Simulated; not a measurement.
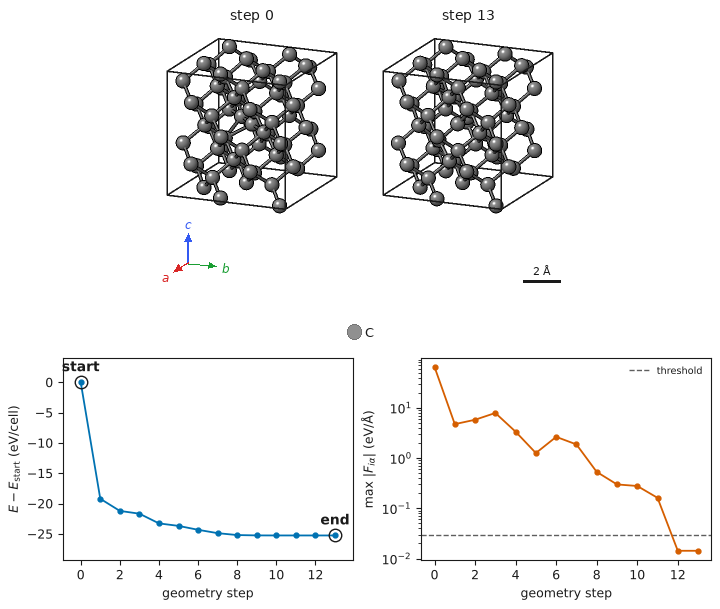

First and last geometry of a relaxation of a defect cell of composition C65 (cell charge +2), with the history of the run. The picture is a ball-and-stick view of the cell of the calculation (origin shifted), seen slightly off an axis.

Theory: DFT, PBEsol, PAW, plane waves. Settings: plane-wave cutoff 420 eV; k-point mesh 1 × 1 × 1; mesh shifted by (0.25, 0.25, 0.25); no spin polarisation; atoms relaxed in a fixed cell; force threshold 0.03 eV/Å; at most 80 steps.

### Did the run converge, and what did it change?

It converged. Over 13 geometry steps the energy falls by 25.268 eV per cell of the calculation. The largest force component goes from 65 to 0.014 eV/Å. The largest move is that of a C atom, 0.60 Å roughly along −b. The lattice vectors keep their values. Some distances before and after: C–C 1.686 → 2.206 Å, C–C 1.673 → 2.190 Å, C–C 0.949 → 1.419 Å, C–C 1.741 → 2.167 Å. Bond angles that change, for instance: C–C–C 63.5° → 109.8°, C–C–C 61.6° → 107.4°, C–C–C 123.0° → 96.6°. The run took 38 s on 7 threads of Arm Neoverse-V2, peak memory 0.81 GiB.

```json
{"step": "0", "E − E(0), meV/atom": "0.00", "largest force component, eV/Å": "64.9214"}
{"step": "1", "E − E(0), meV/atom": "-295.60", "largest force component, eV/Å": "4.7271"}
{"step": "2", "E − E(0), meV/atom": "-326.44", "largest force component, eV/Å": "5.7787"}
{"step": "3", "E − E(0), meV/atom": "-333.46", "largest force component, eV/Å": "7.8815"}
{"step": "4", "E − E(0), meV/atom": "-358.10", "largest force component, eV/Å": "3.3425"}
{"step": "5", "E − E(0), meV/atom": "-364.45", "largest force component, eV/Å": "1.2566"}
{"step": "6", "E − E(0), meV/atom": "-374.37", "largest force component, eV/Å": "2.6401"}
{"step": "7", "E − E(0), meV/atom": "-382.91", "largest force component, eV/Å": "1.8664"}
{"step": "8", "E − E(0), meV/atom": "-387.72", "largest force component, eV/Å": "0.5304"}
{"step": "9", "E − E(0), meV/atom": "-388.59", "largest force component, eV/Å": "0.2987"}
{"step": "10", "E − E(0), meV/atom": "-388.72", "largest force component, eV/Å": "0.2782"}
{"step": "11", "E − E(0), meV/atom": "-388.73", "largest force component, eV/Å": "0.1617"}
{"step": "12", "E − E(0), meV/atom": "-388.74", "largest force component, eV/Å": "0.0143"}
{"step": "13", "E − E(0), meV/atom": "-388.74", "largest force component, eV/Å": "0.0143"}
```

Limits of the set-up: the periodic images lie only 7.1 Å apart, so the values are limited by the cell's size; the cell is charged, on a uniform background, and energies carry no finite-size correction.
